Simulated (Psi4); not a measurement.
# Single-point calculation of CH₃F₂Si

- system: CH₃F₂Si, multiplicity 2
- method: CAM-B3LYP/def2-TZVPP, UKS (Psi4 1.11)

The geometry comes from this level: PBE0-D4/def2-TZVP.

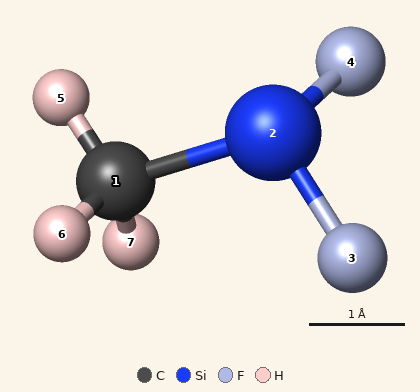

Fig. 1: The structure as given in the input (ball-and-stick view, seen at a tilt; atoms are numbered from 1 in the order of the input). Bond lengths as drawn: C–H 1.09 Å, C–Si 1.86 Å and F–Si 1.60 Å.

## Input file (input.inp)
```
memory 1600 MB

molecule geom {
  0 2
  C     -0.51816290     1.37761034    -0.41196030
  Si     1.48362398    -1.49363953    -0.08598254
  F      2.03599093    -1.96077983     2.84554960
  F     -0.09618706    -3.88678869    -1.03179046
  H     -1.01894033     1.68903721    -2.38766896
  H      0.47753379     3.03811269     0.29725392
  H     -2.24839614     1.10794643     0.68823825
  units au
  symmetry c1
}

set {
  basis def2-TZVPP
  reference uks
  puream true
  scf_type df
  dft_radial_points 99
  dft_spherical_points 590
  maxiter 100
}

energy('cam-b3lyp')
```

Hardware: 1 thread of Intel Xeon (Granite Rapids), 64 GiB of memory available, shared host.

Command:
```bash
psi4 -n 1 input.inp input.out
```

## The program's output
```
Psi4 1.11 release

   => Loading Basis Set <=

    Name: DEF2-TZVPP
    Role: ORBITAL
    Keyword: BASIS

         ---------------------------------------------------------
                                   SCF
                              UKS Reference
                        1 Threads,   1525 MiB Core
         ---------------------------------------------------------

  ==> Geometry <==

    Molecular point group: c1
    Full point group: C1

    Geometry (in Bohr), charge = 0, multiplicity = 2:

       Center              X                  Y                   Z               Mass
    ------------   -----------------  -----------------  -----------------  -----------------
         C           -1.374128544316     2.988404473885    -0.729209849171    12.000000000000
         SI           0.627658335684     0.117154603885    -0.403232089171    27.976926534650
         F            1.180025285684    -0.349985696115     2.528300050829    18.998403162730
         F           -0.952152704316    -2.275994556115    -1.349040009171    18.998403162730
         H           -1.874905974316     3.299831343885    -2.704918509171     1.007825032230
         H           -0.378431854316     4.648906823885    -0.019995629171     1.007825032230
         H           -3.104361784316     2.718740563885     0.370988700829     1.007825032230

  Running in c1 symmetry.

  Rotational constants: A =      0.23473  B =      0.20990  C =      0.12434 [cm^-1]
  Rotational constants: A =   7037.01868  B =   6292.50696  C =   3727.54853 [MHz]
  Nuclear repulsion =  171.902832817976105

  Charge       = 0
  Multiplicity = 2
  Electrons    = 41
  Nalpha       = 21
  Nbeta        = 20

  ==> Algorithm <==

  SCF Algorithm Type is DF.
  DIIS enabled.
  MOM disabled.
  Fractional occupation disabled.
  Guess Type is SAD.
  Energy threshold   = 1.00e-06
  Density threshold  = 1.00e-06
  Integral threshold = 1.00e-12

  ==> Primary Basis <==

  Basis Set: DEF2-TZVPP
    Blend: DEF2-TZVPP
    Number of shells: 65
    Number of basis functions: 177
    Number of Cartesian functions: 201
    Spherical Harmonics?: true
    Max angular momentum: 3

  ==> DFT Potential <==

   => LibXC <=

    Version 7.1.2

   => Composite Functional: CAM-B3LYP <=

    CAM-B3LYP Hyb-GGA Exchange-Correlation Functional

    Deriv               =              1
    GGA                 =           TRUE
    Meta                =          FALSE

    Exchange Hybrid     =           TRUE
    MP2 Hybrid          =          FALSE

   => Exchange Functionals <=

    0.3500         Becke 88 [omega = 0.3300]
    0.4600   Short-range recipe for B88 functional - erf [omega = 0.3300]

   => Exact (HF) Exchange <=

    0.4600            HF,LR [omega = 0.3300]
    0.1900               HF

   => Correlation Functionals <=

    0.1900   Vosko, Wilk & Nusair (VWN5)
    0.8100   Lee, Yang & Parr

   => LibXC Density Thresholds  <==

    XC_HYB_GGA_XC_CAM_B3LYP:  1.00E-14

   => Molecular Quadrature <=

    Radial Scheme          =       TREUTLER
    Pruning Scheme         =           NONE
    Nuclear Scheme         =       TREUTLER

    Blocking Scheme        =         OCTREE
    BS radius alpha        =              1
    Pruning alpha          =              1
    Radial Points          =             99
    Spherical Points       =            590
    Total Points           =         390417
    Total Blocks           =           2791
    Max Points             =            256
    Max Functions          =            173
    Weights Tolerance      =       1.00E-15

   => Loading Basis Set <=

    Name: (DEF2-TZVPP AUX)
    Role: JKFIT
    Keyword: DF_BASIS_SCF

  ==> Integral Setup <==

  DFHelper Memory: AOs need 0.286 GiB; user supplied 0.286 GiB.
  SCF_SUBTYPE=INCORE selected. In-core MEM_DF algorithm will be used.
  Using in-core AOs.

  ==> MemDFJK: Density-Fitted J/K Matrices <==

    J tasked:                   Yes
    K tasked:                   Yes
    wK tasked:                  Yes
    Omega:                3.300E-01
    Memory [MiB]:               292
    Algorithm:                 Core
    Schwarz Cutoff:           1E-12
    Mask sparsity (%):       3.3324
    Fitting Condition:        1E-10

   => Auxiliary Basis Set <=

  Basis Set: (DEF2-TZVPP AUX)
    Blend: DEF2-UNIVERSAL-JKFIT
    Number of shells: 131
    Number of basis functions: 411
    Number of Cartesian functions: 490
    Spherical Harmonics?: true
    Max angular momentum: 4

  Cached 50.0% of DFT collocation blocks in 0.709 [GiB].

  Minimum eigenvalue in the overlap matrix is 4.9478585707E-04.
  Reciprocal condition number of the overlap matrix is 6.7826103760E-05.
    Using symmetric orthogonalization.

  ==> Pre-Iterations <==

  SCF Guess: Superposition of Atomic Densities via on-the-fly atomic UHF (no occupation information).

   -------------------------
    Irrep   Nso     Nmo
   -------------------------
     A        177     177
   -------------------------
    Total     177     177
   -------------------------

  ==> Iterations <==

                           Total Energy        Delta E     RMS |[F,P]|

   @DF-UKS iter SAD:  -528.48876410213734   -5.28489e+02   0.00000e+00
   @DF-UKS iter   1:  -528.98759586525921   -4.98832e-01   4.60170e-03 ADIIS/DIIS
   @DF-UKS iter   2:  -528.98694456040050    6.51305e-04   4.72369e-03 ADIIS/DIIS
   @DF-UKS iter   3:  -529.23999857286969   -2.53054e-01   5.93634e-04 ADIIS/DIIS
   @DF-UKS iter   4:  -529.24277321916315   -2.77465e-03   1.94078e-04 ADIIS/DIIS
   @DF-UKS iter   5:  -529.24326493416481   -4.91715e-04   4.61282e-05 DIIS
   @DF-UKS iter   6:  -529.24329689919318   -3.19650e-05   7.33441e-06 DIIS
   @DF-UKS iter   7:  -529.24329895670610   -2.05751e-06   1.75902e-06 DIIS
   @DF-UKS iter   8:  -529.24329909189294   -1.35187e-07   6.59533e-07 DIIS
  Energy and wave function converged.

  ==> Post-Iterations <==

   Electrons on quadrature grid:
      Nalpha   =   20.9999998460 ; deviation = -1.540e-07
      Nbeta    =   19.9999999051 ; deviation = -9.493e-08
      Ntotal   =   40.9999997510 ; deviation = -2.490e-07

   @Spin Contamination Metric:   1.729731511E-03
   @S^2 Expected:                7.500000000E-01
   @S^2 Observed:                7.517297315E-01
   @S   Expected:                5.000000000E-01
   @S   Observed:                5.000000000E-01

    Orbital Energies [Eh]
    ---------------------

    Alpha Occupied:

       1A    -66.252448     2A    -24.756224     3A    -24.756208
       4A    -10.254057     5A     -5.408181     6A     -3.768821
       7A     -3.767526     8A     -3.764695     9A     -1.288039
      10A     -1.269318    11A     -0.808979    12A     -0.638563
      13A     -0.575020    14A     -0.548037    15A     -0.544000
      16A     -0.519302    17A     -0.502494    18A     -0.495833
      19A     -0.484353    20A     -0.448664    21A     -0.286989

    Alpha Virtual:

      22A      0.070233    23A      0.070672    24A      0.084600
      25A      0.134092    26A      0.134891    27A      0.162829
      28A      0.214478    29A      0.230731    30A      0.232447
      31A      0.247649    32A      0.260650    33A      0.275603
      34A      0.337181    35A      0.361585    36A      0.378293
      37A      0.418534    38A      0.436007    39A      0.461299
      40A      0.496264    41A      0.502267    42A      0.533522
      43A      0.591762    44A      0.662126    45A      0.667292
      46A      0.690188    47A      0.700332    48A      0.740692
      49A      0.758619    50A      0.765731    51A      0.771562
      52A      0.884141    53A      0.909372    54A      0.912815
      55A      0.952491    56A      0.962650    57A      0.979395
      58A      0.995329    59A      1.005580    60A      1.032402
      61A      1.060530    62A      1.085722    63A      1.144519
      64A      1.170095    65A      1.187815    66A      1.226201
      67A      1.245501    68A      1.266715    69A      1.285640
      70A      1.303105    71A      1.364992    72A      1.423718
      73A      1.444677    74A      1.471524    75A      1.507509
      76A      1.508361    77A      1.538790    78A      1.577485
      79A      1.602948    80A      1.685499    81A      1.712571
      82A      1.955715    83A      1.985677    84A      2.077187
      85A      2.156899    86A      2.164840    87A      2.206529
      88A      2.279509    89A      2.514031    90A      2.526481
      91A      2.572050    92A      2.576183    93A      2.589411
      94A      2.607505    95A      2.614949    96A      2.697033
      97A      2.710738    98A      2.858903    99A      2.902512
     100A      2.980997   101A      2.990936   102A      3.012768
     103A      3.055553   104A      3.147344   105A      3.152915
     106A      3.301323   107A      3.308929   108A      3.350294
     109A      3.372728   110A      3.387811   111A      3.430544
     112A      3.491284   113A      3.512269   114A      3.570065
     115A      3.598262   116A      3.632425   117A      3.718470
     118A      3.756154   119A      3.868828   120A      3.890578
     121A      3.900854   122A      4.009989   123A      4.011763
     124A      4.051869   125A      4.055991   126A      4.129135
     127A      4.149788   128A      4.160863   129A      4.296862
     130A      4.497630   131A      4.544178   132A      4.589861
     133A      4.619779   134A      4.629200   135A      4.669993
     136A      5.055391   137A      5.115156   138A      5.122327
     139A      5.160084   140A      5.179301   141A      5.228317
     142A      5.301193   143A      5.361735   144A      5.378796
     145A      5.627090   146A      5.630628   147A      6.131173
     148A      6.384612   149A      6.498493   150A      6.913509
     151A      6.922414   152A      6.930588   153A      6.931476
     154A      6.932427   155A      6.948573   156A      6.957127
     157A      6.982153   158A      6.994588   159A      7.020239
     160A      7.041664   161A      7.088127   162A      7.199777
     163A      7.460771   164A      8.335076   165A      8.371437
     166A      8.387052   167A      8.425780   168A      8.639109
     169A      8.650191   170A      8.716980   171A      8.757744
     172A      8.782788   173A      9.095213   174A     11.627873
     175A     23.405306   176A     56.938163   177A     56.970999

    Beta Occupied:

       1A    -66.248971     2A    -24.753975     3A    -24.753957
       4A    -10.251343     5A     -5.403792     6A     -3.764846
       7A     -3.762581     8A     -3.758937     9A     -1.283076
      10A     -1.264332    11A     -0.802087    12A     -0.628322
      13A     -0.569085    14A     -0.541345    15A     -0.535997
      16A     -0.512221    17A     -0.499029    18A     -0.490361
      19A     -0.482564    20A     -0.431205

    Beta Virtual:

      21A     -0.057384    22A      0.076912    23A      0.083781
      24A      0.093089    25A      0.135584    26A      0.136044
      27A      0.171154    28A      0.217528    29A      0.236297
      30A      0.247226    31A      0.257039    32A      0.264875
      33A      0.276109    34A      0.346557    35A      0.381977
      36A      0.393953    37A      0.430467    38A      0.437021
      39A      0.465281    40A      0.499148    41A      0.504015
      42A      0.537452    43A      0.595416    44A      0.667587
      45A      0.669963    46A      0.691632    47A      0.705797
      48A      0.742326    49A      0.764506    50A      0.769955
      51A      0.773066    52A      0.891388    53A      0.910040
      54A      0.932496    55A      0.956043    56A      0.968994
      57A      0.979679    58A      0.997540    59A      1.016486
      60A      1.041031    61A      1.064869    62A      1.094997
      63A      1.154373    64A      1.183206    65A      1.195689
      66A      1.237723    67A      1.269408    68A      1.272438
      69A      1.294113    70A      1.316215    71A      1.380439
      72A      1.427928    73A      1.450380    74A      1.477151
      75A      1.510520    76A      1.511143    77A      1.543973
      78A      1.583853    79A      1.605800    80A      1.695319
      81A      1.723147    82A      1.958072    83A      1.990758
      84A      2.080801    85A      2.160419    86A      2.167147
      87A      2.211813    88A      2.284553    89A      2.519563
      90A      2.531208    91A      2.574484    92A      2.577318
      93A      2.592510    94A      2.610337    95A      2.618588
      96A      2.700169    97A      2.712103    98A      2.860024
      99A      2.910312   100A      2.985583   101A      2.994209
     102A      3.016701   103A      3.057518   104A      3.154283
     105A      3.161002   106A      3.305289   107A      3.311936
     108A      3.352664   109A      3.376176   110A      3.389510
     111A      3.435487   112A      3.493431   113A      3.513479
     114A      3.574503   115A      3.602526   116A      3.635825
     117A      3.721463   118A      3.758674   119A      3.870875
     120A      3.891347   121A      3.902657   122A      4.012088
     123A      4.014604   124A      4.053980   125A      4.059266
     126A      4.129972   127A      4.151266   128A      4.162050
     129A      4.298356   130A      4.503180   131A      4.547572
     132A      4.593045   133A      4.622652   134A      4.633658
     135A      4.677589   136A      5.060731   137A      5.119246
     138A      5.124786   139A      5.162781   140A      5.182385
     141A      5.233081   142A      5.305394   143A      5.362869
     144A      5.380242   145A      5.629465   146A      5.631785
     147A      6.148289   148A      6.387585   149A      6.502225
     150A      6.916298   151A      6.924744   152A      6.933618
     153A      6.934694   154A      6.935036   155A      6.951052
     156A      6.959681   157A      6.985292   158A      6.997724
     159A      7.024164   160A      7.046383   161A      7.090621
     162A      7.203423   163A      7.464901   164A      8.340281
     165A      8.375402   166A      8.391804   167A      8.430699
     168A      8.646336   169A      8.655279   170A      8.722409
     171A      8.760959   172A      8.787512   173A      9.100256
     174A     11.633582   175A     23.408459   176A     56.940426
     177A     56.973249

    Final Occupation by Irrep:
              A
    DOCC [    20 ]
    SOCC [     1 ]
    NA   [    21 ]
    NB   [    20 ]

  @DF-UKS Final Energy:  -529.24329909189294

   => Energetics <=

    Nuclear Repulsion Energy =            171.9028328179761047
    One-Electron Energy =               -1075.4390397458776079
    Two-Electron Energy =                 410.5651903112630521
    DFT Exchange-Correlation Energy =     -36.2722824752544355
    Empirical Dispersion Energy =           0.0000000000000000
    VV10 Nonlocal Energy =                  0.0000000000000000
    Total Energy =                       -529.2432990918929363

  UHF NO Occupations:
  HONO-2 :   19  A 1.9999051
  HONO-1 :   20  A 1.9993362
  HONO-0 :   21  A 1.0000000
  LUNO+0 :   22  A 0.0006638
  LUNO+1 :   23  A 0.0000949
  LUNO+2 :   24  A 0.0000445
  LUNO+3 :   25  A 0.0000167

Computation Completed

Properties will be evaluated at   0.000000,   0.000000,   0.000000 [a0]

Properties computed using the SCF density matrix

 Multipole Moments:

 ------------------------------------------------------------------------------------
     Multipole            Electronic (a.u.)      Nuclear  (a.u.)        Total (a.u.)
 ------------------------------------------------------------------------------------

 L = 1.  Multiply by 2.5417464519 to convert [e a0] to [Debye]
 Dipole X            :          2.6656039           -2.7644009           -0.0987970
 Dipole Y            :         -5.8213395            6.6042478            0.7829083
 Dipole Z            :          1.4266629           -1.7610934           -0.3344305
 Magnitude           :                                                    0.8570589

 ------------------------------------------------------------------------------------

	total time  =         22 seconds =       0.37 minutes

    Psi4 run time: 0:00:21.49
```

## Key numbers

| quantity | value |
| --- | --- |
| outcome | converged |
| total energy | −529.243299 hartree |
| basis functions | 177 |
| ⟨S²⟩ | 0.752 |
| dipole moment | 2.18 D |
| wall time | 23 s |
| peak memory | 1.3 GiB |
